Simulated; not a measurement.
# Be3B2Se: from a guess to a relaxed structure

Aim: relax a trial structure of Be3B2Se and see where it ends.

Method: DFT PBE, scalar-relativistic, plane waves, PAW.

### 1 The system as given

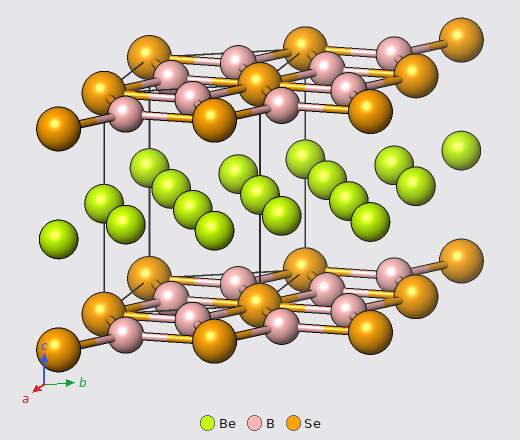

Start, viewed slightly off an axis; beryllium green, boron pink, selenium orange. 2×2×1 cells are drawn. Atoms on the faces are drawn again on the opposite ones.

Coordinates:

```
Be B Se
1.0
     3.79325    0.00000    0.00000
    -1.89662    3.28505    0.00000
     0.00000    0.00000    5.37345
Be B Se
3 2 1
Direct
  0.33333 0.66667 0.50000
  0.66667 0.33333 0.50000
  0.00000 0.00000 0.50000
  0.33333 0.66667 0.00000
  0.66667 0.33333 0.00000
  0.00000 0.00000 0.00000
```

A structure generator made this guess: random cell by space group and Wyckoff sites (P6/mmm, No. 191). Lengths come from tabulated atomic sizes and are only a guess.

### 2 A first look at the guess

File input.yaml:

```yaml
crystal:
  lattice:
    - [3.79324652, 0.0, 0.0]
    - [-1.89662326, 3.28504785, 0.0]
    - [0.0, 0.0, 5.37344723]
  atoms:
    - { symbol: Be, position: [0.33333333, 0.66666667, 0.5] }
    - { symbol: Be, position: [0.66666667, 0.33333333, 0.5] }
    - { symbol: Be, position: [0.0, 0.0, 0.5] }
    - { symbol: B, position: [0.33333333, 0.66666667, 0.0] }
    - { symbol: B, position: [0.66666667, 0.33333333, 0.0] }
    - { symbol: Se, position: [0.0, 0.0, 0.0] }
basis:
  ecutwfc: 420
kpoints:
  mp_grid: { grid: [6, 6, 4] }
hamiltonian:
  xc: pbe
scf:
  occupations: { method: gaussian, width: 0.1 }
  lower_state_search: "off"
output:
  forces: true
  stress: true
  eigenvalues: true
```

Run with:

```console
dft run input.yaml --threads 1 --pin off --max-ram 2048MiB --backend cpu --events-out ev --progress --plain --runs-dir out
```

Standard output, shortened:

```text
Warning: RAYON_NUM_THREADS=1 ignored (pool sized by the plan → 1); use --threads N
[...]
Pseudopotentials: kind: paw
Pseudopotential: Be, paw, valence charge 2, recommended cutoff 420 eV (normal), Be.paw
Pseudopotential: B, paw, valence charge 3, recommended cutoff 420 eV (normal), B.paw
Pseudopotential: Se, paw, valence charge 16, recommended cutoff 420 eV (normal), Se.paw
Functional definition: PBE
[...]
Crystal: 6 atoms, lattice volume = 66.959 Å³
Basis set: ecut = 420 eV, 1277 PW (Γ), exchange–correlation on 54×54×72 points (8 copies of the dense FFT grid, shifted against one another)
Bands: 20, of which v1, the nominal top of the filled ones, is band 14 counted from 1 (13 counted from 0)
Symmetry: 24 space group operations
Space group: P6/mmm (ITA 191), of the structure as read, at distance tolerance 4.1e-5 Å
k-points: 21 of 144
[...]
SCF iter   1: F=—  HF=-6051.790108 eV  |F-HF|=—  |Δ(HF+E_count)|=         —  Δρ=4.99e-3  dr2=2.28e-2  ethr=1.77e-3  ⟨swp⟩=5.5  Hψ=2072  notcnv=0
[...]
SCF iter   6: F=-6051.785050 eV  HF=-6051.785050 eV  |F-HF|=3.59e-8  |Δ(HF+E_count)|=   4.42e-8  Δρ=1.02e-5  dr2=9.69e-8  ethr=3.57e-10  ⟨swp⟩=5.8  Hψ=1929  notcnv=0
[...]
SCF converged after 6 iterations
Free energy (F): -6051.785050 eV
[...]
E sigma→0 (E₀):  -6051.778447 eV
Entropy (-TS):   -0.013205 eV (-2.201 meV/atom)
Fermi energy:    8.178748 eV
[...]
--- Forces (eV/Å), atoms counted from 1 ---
  atom   1  Be     0.00000000    -0.00000000     0.00000000
  atom   2  Be    -0.00000000     0.00000000     0.00000000
  atom   3  Be    -0.00000000    -0.00000000     0.00000000
  atom   4  B     -0.00000000    -0.00000000     0.00000000
  atom   5  B      0.00000000     0.00000000     0.00000000
  atom   6  Se    -0.00000000    -0.00000000     0.00000000
[...]
--- Stress (GPa, compression-positive) ---
        4.392728       0.000000      -0.000000
       -0.000000       4.392728      -0.000000
       -0.000000      -0.000000      -3.699100
  P = ⅓ Tr σ = 1.6955 GPa (16.955 kbar)
--- Band table (eV; the first three rows and the last of 21) ---
  k-point 0: bands = ["-41.3853", "-41.3853", "-41.2356", "-41.2356", "-41.1972", "-8.8625", "1.0321", "1.6597", "2.9421", "2.9421", "4.4191", "4.9529", "4.9529", "8.1632", "9.9751", "10.4034", "10.4034", "10.5142", "10.5142", "11.4140"]
[...]
```

Wall time 1.6 s (1 thread of Arm Neoverse V2, shared host); peak memory 0.32 GiB.

Read-out: pressure 1.7 GPa, largest force 0.00 eV/Å, gap on this mesh none (metal). A cheap, loose relaxation comes first.

### 3 A loose first relaxation

Edit input.yaml of step 2 so:

```diff
@@ -25 +25,6 @@
   eigenvalues: true
+relax:
+  adjacent_minimum: "off"
+  f_tol: 0.04
+  max_steps: 70
+  cell: { stress_tol: 0.4 }
```

Run with:

```console
dft run input.yaml --threads 1 --pin off --max-ram 2048MiB --backend cpu --events-out ev --progress --plain --runs-dir out
```

Standard output:

```text
Warning: RAYON_NUM_THREADS=1 ignored (pool sized by the plan → 1); use --threads N
Engine: dft, aarch64-unknown-linux-gnu
Pseudopotentials: kind: paw
Pseudopotential: Be, paw, valence charge 2, recommended cutoff 420 eV (normal), Be.paw
Pseudopotential: B, paw, valence charge 3, recommended cutoff 420 eV (normal), B.paw
Pseudopotential: Se, paw, valence charge 16, recommended cutoff 420 eV (normal), Se.paw
Functional definition: PBE
  parameter kappa = 0.804
  parameter beta = 0.06672455060314922
  exchange = pbe_x(kappa = kappa, mu = beta*pi^2/3)
  correlation = pbe_c(beta = beta)
Crystal: 6 atoms, lattice volume = 66.959 Å³
Basis set: ecut = 420 eV, 1277 PW (Γ), exchange–correlation on 54×54×72 points (8 copies of the dense FFT grid, shifted against one another)
Bands: 20, of which v1, the nominal top of the filled ones, is band 14 counted from 1 (13 counted from 0)
Symmetry: 24 space group operations
Space group: P6/mmm (ITA 191), of the structure as read, at distance tolerance 4.1e-5 Å
k-points: 21 of 144
Non-local potential: Be, projectors of the file, l = 0: 2, l = 1: 2, l = 2: 1
Non-local potential: B, projectors of the file, l = 0: 2, l = 1: 2, l = 2: 1
Non-local potential: Se, projectors of the file, l = 0: 2, l = 1: 2, l = 2: 3, l = 3: 1
PAW form: soft (Blöchl's): semilocal exchange-correlation on the pseudo side does not see the compensation charge
PAW one-centre angular grid: Be, 110 points (default); XC on 64 Gauss nodes
PAW one-centre angular grid: B, 110 points (default); XC on 64 Gauss nodes
PAW one-centre angular grid: Se, 590 points (default); XC on 64 Gauss nodes
Initial density: superposition of atomic densities (neutral atoms: chi_scale 0, normalization atom), corrected by the library's trained network
Initial wavefunctions: pseudopotential atomic-orbital guess
Functional: x = pbe(κ = 0.804, μ = 0.2195149727645171), c = pbe(β = 0.06672455060314922)
SCF iter   1: F=—  HF=-6051.790108 eV  |F-HF|=—  |Δ(HF+E_count)|=         —  Δρ=4.99e-3  dr2=2.28e-2  ethr=1.77e-3  ⟨swp⟩=5.5  Hψ=2072  notcnv=0
preconditioner: auto → Kerker (q_TF=auto, 2.359 Å⁻¹)  [metal: Δε(μ)=0.012 eV  Ē_g=8.936 eV  σ=0.100 eV  W_gap=0.07  n_scr=22 (ndim 8)  ℏωp=19.3 eV  f_vac=0.000  D(μ)=2.46/eV (n_scr^D=22)]
SCF iter   2: F=—  HF=-6051.785783 eV  |F-HF|=—  |Δ(HF+E_count)|=   4.33e-3  Δρ=2.51e-3  dr2=5.32e-3  ethr=8.14e-5  ⟨swp⟩=1.0  Hψ=588  notcnv=0
SCF iter   3: F=—  HF=-6051.784867 eV  |F-HF|=—  |Δ(HF+E_count)|=   9.16e-4  Δρ=5.95e-4  dr2=2.99e-4  ethr=1.90e-5  ⟨swp⟩=2.6  Hψ=670  notcnv=0
SCF iter   4: F=—  HF=-6051.784804 eV  |F-HF|=—  |Δ(HF+E_count)|=   6.25e-5  Δρ=2.32e-4  dr2=2.50e-5  ethr=1.07e-6  ⟨swp⟩=2.0  Hψ=666  notcnv=0
SCF iter   5: F=—  HF=-6051.785050 eV  |F-HF|=—  |Δ(HF+E_count)|=   2.45e-4  Δρ=4.77e-5  dr2=1.70e-6  ethr=8.93e-8  ⟨swp⟩=2.0  Hψ=562  notcnv=0
SCF iter   6: F=-6051.785050 eV  HF=-6051.785050 eV  |F-HF|=3.58e-8  |Δ(HF+E_count)|=   4.42e-8  Δρ=1.02e-5  dr2=9.69e-8  ethr=3.57e-10  ⟨swp⟩=5.8  Hψ=1921  notcnv=0
SCF 1 converged in 6 iterations: F = -6051.785050 eV  dr2 = 9.69e-8
relax step   1: F+E_penalty+E_count = -6051.78504986 eV  Δ(F+E_penalty+E_count) = +0.000e0 eV  max|allowed force component| = 3.331e-16 eV/Å  Δτ_max = 0.0000 Å  P = +1.695 GPa  Ω = 66.959 Å³  (6 SCF iters, dr2 threshold 1.00e-7 eV, accepted)
Crystal: 6 atoms, lattice volume = 65.110 Å³
Basis set: ecut = 420 eV, 1265 PW (Γ), exchange–correlation on 54×54×72 points (8 copies of the dense FFT grid, shifted against one another)
Initial density: handed on by an earlier stage of this run
Initial wavefunctions: those handed on with the density
iter 1 solved again at ethr=7.13e-5 eV; its pass at ethr=3.10e-3 eV (dr2=2.00e-2 eV) is discarded
SCF iter   1: F=—  HF=-6051.835950 eV  |F-HF|=—  |Δ(HF+E_count)|=         —  Δρ=3.53e-3  dr2=2.01e-2  ethr=7.13e-5  ⟨swp⟩=1.0  Hψ=2759  notcnv=0
preconditioner: auto → Kerker (q_TF=auto, 2.370 Å⁻¹)  [metal: Δε(μ)=0.035 eV  Ē_g=8.960 eV  σ=0.100 eV  W_gap=0.19  n_scr=20 (ndim 8)  ℏωp=19.5 eV  f_vac=0.000  D(μ)=2.60/eV (n_scr^D=22)]
SCF iter   2: F=—  HF=-6051.833430 eV  |F-HF|=—  |Δ(HF+E_count)|=   2.52e-3  Δρ=2.07e-3  dr2=4.99e-3  ethr=7.13e-5  ⟨swp⟩=1.0  Hψ=420  notcnv=0
SCF iter   3: F=—  HF=-6051.832571 eV  |F-HF|=—  |Δ(HF+E_count)|=   8.59e-4  Δρ=5.12e-4  dr2=2.57e-4  ethr=1.78e-5  ⟨swp⟩=2.1  Hψ=708  notcnv=0
SCF iter   4: F=—  HF=-6051.832547 eV  |F-HF|=—  |Δ(HF+E_count)|=   2.46e-5  Δρ=1.73e-4  dr2=1.74e-5  ethr=9.17e-7  ⟨swp⟩=2.0  Hψ=687  notcnv=0
SCF iter   5: F=—  HF=-6051.832541 eV  |F-HF|=—  |Δ(HF+E_count)|=   5.25e-6  Δρ=5.48e-5  dr2=1.45e-6  ethr=6.20e-8  ⟨swp⟩=2.0  Hψ=671  notcnv=0
SCF iter   6: F=-6051.832542 eV  HF=-6051.832542 eV  |F-HF|=9.94e-9  |Δ(HF+E_count)|=   3.83e-7  Δρ=1.01e-5  dr2=4.21e-8  ethr=2.14e-9  ⟨swp⟩=5.2  Hψ=1820  notcnv=0
the search or the solves at the SCF's close seem to have found levels that the self-consistency loop had missed (the run counts 1). By its estimate they hold under 1e-12 electrons; where the run keeps them, the occupations were computed again with them
SCF 2 converged in 6 iterations: F = -6051.832542 eV  dr2 = 4.21e-8
relax step   2: F+E_penalty+E_count = -6051.83254177 eV  Δ(F+E_penalty+E_count) = -4.749e-2 eV  max|allowed force component| = 4.086e-16 eV/Å  Δτ_max = 0.0000 Å  P = +1.841 GPa  Ω = 65.110 Å³  energy of the carried Pulay correction = +8.190e-4 eV  (6 SCF iters, dr2 threshold 6.00e-7 eV, accepted)
Crystal: 6 atoms, lattice volume = 66.239 Å³
Basis set: ecut = 420 eV, 1301 PW (Γ), exchange–correlation on 54×54×72 points (8 copies of the dense FFT grid, shifted against one another)
iter 1 solved again at ethr=4.65e-5 eV; its pass at ethr=3.10e-3 eV (dr2=1.30e-2 eV) is discarded
SCF iter   1: F=—  HF=-6051.843234 eV  |F-HF|=—  |Δ(HF+E_count)|=         —  Δρ=2.49e-3  dr2=1.29e-2  ethr=4.65e-5  ⟨swp⟩=2.0  Hψ=2293  notcnv=0
preconditioner: auto → Resta (q_TF=auto, 2.364 Å⁻¹)  ε∞=5.8  [insulator: Δε(μ)=0.135 eV  Ē_g=8.863 eV  σ=0.100 eV  W_gap=0.66  n_scr=20 (ndim 8)  ℏωp=19.4 eV  f_vac=0.000  D(μ)=1.49/eV (n_scr^D=8)  ε∞_Penn≈5.8]
SCF iter   2: F=—  HF=-6051.840397 eV  |F-HF|=—  |Δ(HF+E_count)|=   2.84e-3  Δρ=9.23e-4  dr2=1.37e-3  ethr=4.62e-5  ⟨swp⟩=1.5  Hψ=430  notcnv=0
SCF iter   3: F=—  HF=-6051.840025 eV  |F-HF|=—  |Δ(HF+E_count)|=   3.72e-4  Δρ=2.62e-4  dr2=5.55e-5  ethr=4.89e-6  ⟨swp⟩=2.7  Hψ=699  notcnv=0
SCF iter   4: F=—  HF=-6051.840052 eV  |F-HF|=—  |Δ(HF+E_count)|=   2.68e-5  Δρ=1.00e-4  dr2=8.56e-6  ethr=1.98e-7  ⟨swp⟩=2.0  Hψ=680  notcnv=0
SCF iter   5: F=-6051.840049 eV  HF=-6051.840049 eV  |F-HF|=1.26e-8  |Δ(HF+E_count)|=   2.57e-6  Δρ=2.15e-5  dr2=2.58e-7  ethr=2.14e-9  ⟨swp⟩=4.0  Hψ=2033  notcnv=0
SCF 3 converged in 5 iterations: F = -6051.840049 eV  dr2 = 2.58e-7
relax step   3: F+E_penalty+E_count = -6051.84004919 eV  Δ(F+E_penalty+E_count) = -7.507e-3 eV  max|allowed force component| = 1.419e-16 eV/Å  Δτ_max = 0.0000 Å  P = -0.298 GPa  Ω = 66.239 Å³  energy of the carried Pulay correction = +2.404e-4 eV  (5 SCF iters, dr2 threshold 6.00e-7 eV, accepted)
Crystal: 6 atoms, lattice volume = 65.896 Å³
iter 1 solved again at ethr=2.16e-6 eV; its pass at ethr=3.10e-3 eV (dr2=6.06e-4 eV) is discarded
SCF iter   1: F=—  HF=-6051.841240 eV  |F-HF|=—  |Δ(HF+E_count)|=         —  Δρ=5.44e-4  dr2=6.52e-4  ethr=2.16e-6  ⟨swp⟩=2.0  Hψ=2498  notcnv=0
preconditioner: auto → Kerker (q_TF=auto, 2.366 Å⁻¹)  [metal: Δε(μ)=0.063 eV  Ē_g=8.870 eV  σ=0.100 eV  W_gap=0.31  n_scr=20 (ndim 8)  ℏωp=19.4 eV  f_vac=0.000  D(μ)=1.54/eV (n_scr^D=8)]
SCF iter   2: F=—  HF=-6051.841146 eV  |F-HF|=—  |Δ(HF+E_count)|=   9.49e-5  Δρ=3.31e-4  dr2=2.20e-4  ethr=2.16e-6  ⟨swp⟩=1.0  Hψ=420  notcnv=0
SCF iter   3: F=—  HF=-6051.841121 eV  |F-HF|=—  |Δ(HF+E_count)|=   2.41e-5  Δρ=7.47e-5  dr2=5.83e-6  ethr=7.86e-7  ⟨swp⟩=2.8  Hψ=710  notcnv=0
SCF iter   4: F=—  HF=-6051.841118 eV  |F-HF|=—  |Δ(HF+E_count)|=   3.51e-6  Δρ=3.87e-5  dr2=7.76e-7  ethr=2.14e-9  ⟨swp⟩=7.0  Hψ=2199  notcnv=0
SCF iter   5: F=-6051.841118 eV  HF=-6051.841118 eV  |F-HF|=1.62e-8  |Δ(HF+E_count)|=   7.54e-8  Δρ=6.29e-6  dr2=2.90e-8  ethr=2.14e-9  ⟨swp⟩=4.9  Hψ=1671  notcnv=0
SCF 4 converged in 5 iterations: F = -6051.841118 eV  dr2 = 2.90e-8
relax step   4: F+E_penalty+E_count = -6051.84111788 eV  Δ(F+E_penalty+E_count) = -1.069e-3 eV  max|allowed force component| = 4.456e-16 eV/Å  Δτ_max = 0.0000 Å  P = -0.104 GPa  Ω = 65.896 Å³  energy of the carried Pulay correction = +3.990e-4 eV  (5 SCF iters, dr2 threshold 6.00e-7 eV, accepted)
Initial wavefunctions: pseudopotential atomic-orbital guess (no wavefunctions were taken with the density)
iter 1 solved again at ethr=1.87e-7 eV; its pass at ethr=3.10e-3 eV (dr2=5.22e-5 eV) is discarded
SCF iter   1: F=—  HF=-6051.840914 eV  |F-HF|=—  |Δ(HF+E_count)|=         —  Δρ=3.27e-4  dr2=1.65e-6  ethr=1.87e-7  ⟨swp⟩=2.1  Hψ=2903  notcnv=0
preconditioner: auto → Kerker (q_TF=auto, 2.366 Å⁻¹)  [metal: Δε(μ)=0.060 eV  Ē_g=8.870 eV  σ=0.100 eV  W_gap=0.30  n_scr=20 (ndim 8)  ℏωp=19.4 eV  f_vac=0.000  D(μ)=1.46/eV (n_scr^D=8)]
SCF iter   2: F=—  HF=-6051.841101 eV  |F-HF|=—  |Δ(HF+E_count)|=   1.87e-4  Δρ=1.66e-4  dr2=4.41e-7  ethr=5.89e-9  ⟨swp⟩=2.1  Hψ=524  notcnv=0
SCF iter   3: F=—  HF=-6051.841156 eV  |F-HF|=—  |Δ(HF+E_count)|=   5.46e-5  Δρ=3.23e-6  dr2=1.88e-9  ethr=1.37e-11  ⟨swp⟩=3.1  Hψ=1668  notcnv=0
SCF iter   4: F=-6051.841156 eV  HF=-6051.841156 eV  |F-HF|=1.36e-9  |Δ(HF+E_count)|=   9.00e-9  Δρ=1.15e-6  dr2=2.22e-10  ethr=6.72e-12  ⟨swp⟩=3.9  Hψ=1229  notcnv=0
SCF 5 converged in 4 iterations: F = -6051.841156 eV  dr2 = 2.22e-10
relax step   5: F+E_penalty+E_count = -6051.84115561 eV  Δ(F+E_penalty+E_count) = -3.773e-5 eV  max|allowed force component| = 3.354e-16 eV/Å  Δτ_max = 0.0000 Å  P = -0.105 GPa  Ω = 65.896 Å³  stress off target by 1.92e-1 GPa  SCF on the basis re-selected at this cell (its energy is not comparable with the rows above)  (4 SCF iters)
basis re-selected at this cell: Δ(F+E_penalty+E_count) = -3.773e-5 eV, ΔP = -0.000 GPa vs the last step (what re-selecting the basis moved, of the pressure what is left beyond the Pulay correction that the steps carried, after the strain that the cell walked since its last selection, with what the two solves' SCF thresholds leave and, on support functions, any second-order correction that the steps lacked; it is no measure of the basis error at this ecutwfc). This SCF's stress stands 1.92e-1 GPa from its target on what of the cell is left free (relax.cell.stress_tol is 4.00e-1 GPa) and its largest allowed force component is 3.35e-16 eV/Å (relax.f_tol is 4.00e-2 eV/Å): within both
SCF converged after 4 iterations
Free energy (F): -6051.841156 eV
Harris-Foulkes:  -6051.841156 eV  (|F-HF|=1.36e-9)
Internal energy: -6051.833851 eV  (E = F + TS)
E sigma→0 (E₀):  -6051.837503 eV
Entropy (-TS):   -0.007305 eV (-1.217 meV/atom)
Fermi energy:    8.406864 eV
--- Per-component energies (eV) ---
  E_band       = -363.332730
  E_kinetic    = 258.310742
  E_local      = -3012.030898  (includes V_loc(G=0)·N_el)
  E_nonlocal   = -551.197895
  E_hartree    = 1482.605887
  E_xc         = -221.695341
  E_vxc        = -229.147485  (∫ρ·V_xc dr)
  E_paw        = -2248.971554  (= ΣΔE_a)
  E_vpaw       = 205.521357  (= ΣTr[D̂ρ^β])
  E_aug_tail   = -0.000531  (compensation charges beyond the density's cutoff)
  E_ewald      = -1758.854262
  E_smearing   = -0.007305  (= −TS)
  E_closure    = 0.000000  (closes the sum)
  Σ components = -6051.841156   (vs F -6051.841156, Δ=0.00e0)
--- Forces (eV/Å), atoms counted from 1 ---
  atom   1  Be    -0.00000000    -0.00000000    -0.00000000
  atom   2  Be     0.00000000     0.00000000     0.00000000
  atom   3  Be     0.00000000     0.00000000     0.00000000
  atom   4  B     -0.00000000    -0.00000000     0.00000000
  atom   5  B      0.00000000     0.00000000    -0.00000000
  atom   6  Se     0.00000000     0.00000000     0.00000000
  max |Σ_I F_I| component: 1.39e-17 eV/Å
--- Stress (GPa, compression-positive) ---
       -0.061277      -0.000000       0.000000
       -0.000000      -0.061277       0.000000
        0.000000       0.000000      -0.192174
  P = ⅓ Tr σ = -0.1049 GPa (-1.049 kbar)
--- Band table (eV; the first three rows and the last of 21) ---
  k-point 0: bands = ["-41.0996", "-41.0996", "-40.9426", "-40.9426", "-40.9007", "-8.4032", "1.2515", "2.0618", "3.2372", "3.2372", "4.3813", "5.2737", "5.2737", "7.9928", "9.7351", "10.6093", "10.6093", "10.7732", "10.7732", "11.1743"]
  k-point 1: bands = ["-41.0996", "-41.0996", "-40.9426", "-40.9426", "-40.9007", "-8.3841", "0.1406", "3.2724", "3.2724", "3.6198", "4.7182", "5.3282", "5.3282", "7.9725", "9.7078", "10.2748", "10.2748", "10.4822", "10.4822", "11.1967"]
  k-point 2: bands = ["-41.0996", "-41.0996", "-40.9427", "-40.9427", "-40.9007", "-8.3646", "-0.3663", "3.3086", "3.3086", "4.0156", "5.3859", "5.3859", "6.5556", "7.9528", "8.1964", "9.9838", "9.9838", "10.0604", "10.2150", "10.2150"]
  k-point 20: bands = ["-41.0990", "-41.0990", "-40.9428", "-40.9428", "-40.9003", "-6.8669", "-1.8232", "-1.8232", "2.5506", "3.7626", "3.7626", "8.2481", "8.4053", "8.8156", "8.8156", "9.9761", "9.9761", "11.8222", "13.0703", "13.0703"]
--- Relaxed structure (4 steps of the walk, 4 accepted, 1 SCFs on fresh bases) ---
  F+E_penalty+E_count = -6051.84115561 eV   max|allowed force component| = 3.354e-16 eV/Å   (the final SCF, on the basis selected at the relaxed cell)
  cell:  # Å, volume = 65.8959 Å³
    - [3.8530208632613987, 9.205274849497925e-33, 1.199384345211455e-34]
    - [-1.9265104316306993, 3.336813948895819, -5.996921726057275e-35]
    - [1.6990270610293023e-34, 3.3980541220586045e-34, 5.125364422154738]
  atoms:
    - { symbol: Be, position: [0.3333333333333333, 0.6666666666666666, 0.5] }
    - { symbol: Be, position: [0.6666666666666665, 0.3333333333333333, 0.5] }
    - { symbol: Be, position: [-3.936353530766115e-34, 1.8728117497725944e-34, 0.5] }
    - { symbol: B, position: [0.3333333333333333, 0.6666666666666666, 6.518710770858337e-68] }
    - { symbol: B, position: [0.6666666666666665, 0.3333333333333333, 0.0] }
    - { symbol: Se, position: [6.5688018337057835e-34, -4.722742673339586e-35, 2.0590230357872116e-84] }
```

It took 8 s on 1 thread of Arm Neoverse V2, shared host; peak memory 0.34 GiB.

The steps of the relaxation:

```csv
step,E - E(step 1) (eV/cell),largest force component (eV/Å),pressure (GPa),volume (Å³)
1,0.0000,0.0000,1.70,66.96
2,-0.0475,0.0000,1.84,65.11
3,-0.0550,0.0000,-0.30,66.24
4,-0.0561,0.0000,-0.10,65.90
5,-0.0561,0.0000,-0.10,65.90
```

Step 1 is the start. Step 5 repeats the geometry before it on a plane-wave basis chosen anew for that cell, so its energy need not be comparable with the rows above.

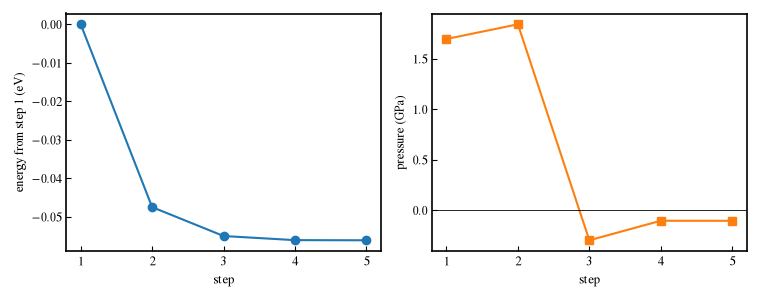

Energy and pressure along the relaxation.

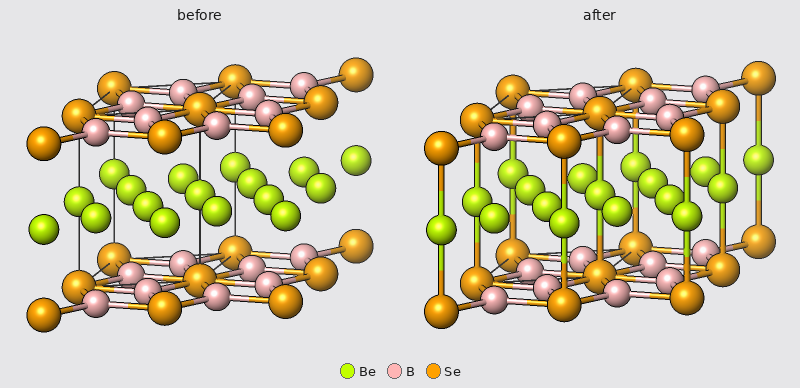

The structure before (left) and after (right) the relaxation, drawn at the same scale.

|  | before | after | change |
| --- | --- | --- | --- |
| a (Å) | 3.793 | 3.853 | +1.6 % |
| b (Å) | 3.793 | 3.853 | +1.6 % |
| c (Å) | 5.373 | 5.125 | -4.6 % |
| volume (Å³/atom) | 11.16 | 10.98 | -1.6 % |
| shortest distance (Å) | 2.190 | 2.225 | +1.6 % |
| space group (0.01 Å) | P6/mmm | P6/mmm | same |

The run keeps the 24 symmetry operations of the start, so it could not have lowered the symmetry.

(Continued in part 2 of 2.)
